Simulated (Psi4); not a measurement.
# CdH2 (SMILES [H][Cd][H]): r2SCAN/def2-QZVPPD (density fitting, core potential, sweep point 7)

Aim: the vertical electron affinity of CdH2 at r2SCAN/def2-QZVPPD (density fitting, core potential, sweep point 7), from 2 runs. The job is set up through a Python script.

The results are computed with Psi4 1.11.

## 1. The molecule

CdH2: 3 atoms, total charge 0, spin state singlet. SMILES: `[H][Cd][H]`. Geometry: a GFN2-xTB relaxation, a rough one for these elements and not checked as a minimum.

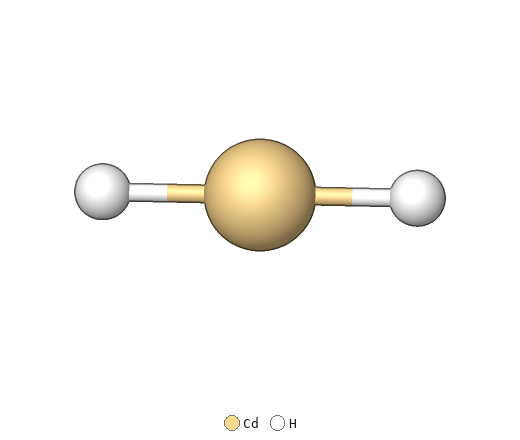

Viewed from a chosen angle; cadmium orange, hydrogen white.

## 2. A single-point energy at r2SCAN/def2-QZVPPD (density fitting, core potential, sweep point 7)

Contents of job.py:

```python
import psi4

psi4.set_memory('1600 MB')
psi4.set_num_threads(1)
psi4.set_output_file('psi4.out', False)

molecule = psi4.geometry("""
0 1
Cd     0.000260     0.000150     0.000510
H     -0.017450    -0.021530     1.657160
H      0.017190     0.021380    -1.657670
symmetry c1
""")

options = {'basis': 'def2-QZVPPD', 'puream': True, 'scf_type': 'df', 'dft_radial_points': 99, 'dft_spherical_points': 590}
psi4.set_options(options)

e_tot = psi4.energy('r2scan', molecule=molecule)
print(f'r2scan energy: {e_tot:.10f} Eh')
for k, v in sorted(psi4.core.scalar_variables().items()):
    print(f'{k:45s} {v:18.10f}')
```

Command:

```bash
$ python job.py
```

psi4.out:

```text
[...]
    !!!  WARNING: ECP capability is in beta. Please check occupations closely.  !!!
[...]
  Running in c1 symmetry.
[...]
  Nuclear repulsion =   12.928998111972909
[...]
  Multiplicity = 1
[...]
  Nalpha       = 11
  Nbeta        = 11
[...]
    Number of basis functions: 154
[...]
   @DF-RKS iter   1:  -168.93747528531497   -5.25316e-01   1.89790e-03 DIIS/ADIIS
[...]
   @DF-RKS iter   7:  -168.99053730245524   -2.15764e-08   2.43216e-07 DIIS
[...]
    Orbital Energies [Eh]
    ---------------------
    Doubly Occupied:
       1A     -4.118530     2A     -2.631234     3A     -2.631234
       4A     -2.627065     5A     -0.511921     6A     -0.479622
       7A     -0.479622     8A     -0.476440     9A     -0.476440
      10A     -0.306881    11A     -0.257274
[...]
  @DF-RKS Final Energy:  -168.99053730245524
   => Energetics <=
    Nuclear Repulsion Energy =             12.9289981119729092
    One-Electron Energy =                -323.6458637963022511
    Two-Electron Energy =                 157.9174656466975932
    DFT Exchange-Correlation Energy =     -16.1911372648235137
    Empirical Dispersion Energy =           0.0000000000000000
    VV10 Nonlocal Energy =                  0.0000000000000000
    Total Energy =                       -168.9905373024552375
[...]
 Multipole Moments:
 ------------------------------------------------------------------------------------
     Multipole            Electronic (a.u.)      Nuclear  (a.u.)        Total (a.u.)
 ------------------------------------------------------------------------------------
 L = 1.  Multiply by 2.5417464519 to convert [e a0] to [Debye]
 Dipole X            :         -0.0018292            0.0013761           -0.0004531
 Dipole Y            :          0.0035485           -0.0023383            0.0012102
 Dipole Z            :         -0.0000000            0.0000000           -0.0000000
 Magnitude           :                                                    0.0012922
[...]
```

The script printed:

```text
r2scan energy: -168.9905373025 Eh
CURRENT ENERGY                                   -168.9905373025
CURRENT REFERENCE ENERGY                         -168.9905373025
DD SOLVATION ENERGY                                 0.0000000000
DFT FUNCTIONAL TOTAL ENERGY                      -168.9905373025
DFT TOTAL ENERGY                                 -168.9905373025
DFT VV10 ENERGY                                     0.0000000000
DFT XC ENERGY                                     -16.1911372648
GRID ELECTRONS ALPHA                               11.0000000194
GRID ELECTRONS BETA                                11.0000000194
GRID ELECTRONS TOTAL                               22.0000000387
NUCLEAR REPULSION ENERGY                           12.9289981120
ONE-ELECTRON ENERGY                              -323.6458637963
PCM POLARIZATION ENERGY                             0.0000000000
PE ENERGY                                           0.0000000000
SCF ITERATION ENERGY                             -168.9905373025
SCF ITERATIONS                                      7.0000000000
SCF TOTAL ENERGY                                 -168.9905373025
TWO-ELECTRON ENERGY                               157.9174656467
XC GRID RADIAL POINTS                              99.0000000000
XC GRID SPHERICAL POINTS                          590.0000000000
XC GRID TOTAL POINTS                           167944.0000000000
```

It took 17 s on 1 thread of Intel Xeon Platinum 8488C (Sapphire Rapids), shared host; peak memory 1.1 GiB.

## 3. The doublet anion at the same level

Contents of job.py:

```python
import psi4

psi4.set_memory(1600000000)
psi4.set_num_threads(1)
psi4.core.set_output_file('cdh2.out', False)

m = psi4.geometry("""
-1 2
Cd     0.000260     0.000150     0.000510
H     -0.017450    -0.021530     1.657160
H      0.017190     0.021380    -1.657670
units angstrom
symmetry c1
""")

psi4.set_options({
    'reference': 'uks',
    'puream': True,
    'scf_type': 'df',
    'dft_radial_points': 99,
    'dft_spherical_points': 590,
    'maxiter': 150,
})

energy_value, wavefunction = psi4.energy("r2scan/def2-QZVPPD", return_wfn=True)
print('E =', round(energy_value, 9))
```

Command:

```bash
$ python job.py
```

cdh2.out:

```text
[...]
    !!!  WARNING: ECP capability is in beta. Please check occupations closely.  !!!
[...]
  Running in c1 symmetry.
[...]
  Nuclear repulsion =   12.928998111972909
[...]
  Multiplicity = 2
[...]
  Nalpha       = 12
  Nbeta        = 11
[...]
    Number of basis functions: 154
[...]
   @DF-UKS iter   1:  -168.85336723542483   -4.41208e-01   2.41185e-03 DIIS/ADIIS
[...]
   @DF-UKS iter   9:  -168.97510992684019   -3.46421e-08   2.73981e-07 DIIS
[...]
   @S^2 Observed:                7.538925506E-01
[...]
    Orbital Energies [Eh]
    ---------------------
    Alpha Occupied:
       1A     -3.922336     2A     -2.435987     3A     -2.432683
       4A     -2.431557     5A     -0.319640     6A     -0.283117
       7A     -0.281315     8A     -0.281271     9A     -0.279230
      10A     -0.126880    11A     -0.080516    12A      0.080008
    Alpha Virtual:
      13A      0.103175    14A      0.138829    15A      0.165086
      16A      0.176796    17A      0.226252    18A      0.238615
      19A      0.262086    20A      0.273219    21A      0.315756
      22A      0.371231    23A      0.374363    24A      0.376919
      25A      0.440807    26A      0.473959    27A      0.475686
[...]
  @DF-UKS Final Energy:  -168.97510992684019
   => Energetics <=
    Nuclear Repulsion Energy =             12.9289981119729092
    One-Electron Energy =                -327.8726177417424879
    Two-Electron Energy =                 162.2794442001741118
    DFT Exchange-Correlation Energy =     -16.3109344972447552
    Empirical Dispersion Energy =           0.0000000000000000
    VV10 Nonlocal Energy =                  0.0000000000000000
    Total Energy =                       -168.9751099268401902
[...]
 Multipole Moments:
 ------------------------------------------------------------------------------------
     Multipole            Electronic (a.u.)      Nuclear  (a.u.)        Total (a.u.)
 ------------------------------------------------------------------------------------
 L = 1.  Multiply by 2.5417464519 to convert [e a0] to [Debye]
 Dipole X            :         -0.0003407            0.0013761            0.0010355
 Dipole Y            :          0.0037931           -0.0023383            0.0014548
 Dipole Z            :         -0.0000959            0.0000000           -0.0000959
 Magnitude           :                                                    0.0017883
[...]
```

The script printed:

```text
E = -168.975109927
```

Run time: 30 s. Hardware: 1 thread of Intel Xeon Platinum 8488C (Sapphire Rapids), shared host; peak memory 1.1 GiB.

## 4. Outcome

At r2SCAN/def2-QZVPPD (density fitting, core potential, sweep point 7):

| quantity | value |
| --- | --- |
| singlet CdH2: total energy | -168.99054 Eh |
| singlet CdH2: dipole moment | 0.00 D |
| singlet CdH2: HOMO energy | -7.00 eV |
| singlet CdH2: LUMO energy | -1.03 eV |
| singlet CdH2: HOMO–LUMO gap | 5.97 eV |
| doublet anion: total energy | -168.97511 Eh |
| doublet anion: HOMO energy (highest over α and β) | 2.18 eV |
| doublet anion: LUMO energy (lowest over α and β) | 2.81 eV |
| doublet anion: ⟨S²⟩ | 0.754 |
| vertical electron affinity (to the doublet anion) | -0.420 eV |

In words: The anion lies 0.42 eV (9.7 kcal/mol) above the neutral: the electron isn't bound at this level, and such a value depends on the basis. The HOMO (doublet anion) lies at positive energy, 2.18 eV, as semi-local functionals often give for anions; only total energies tell whether the electron is bound.
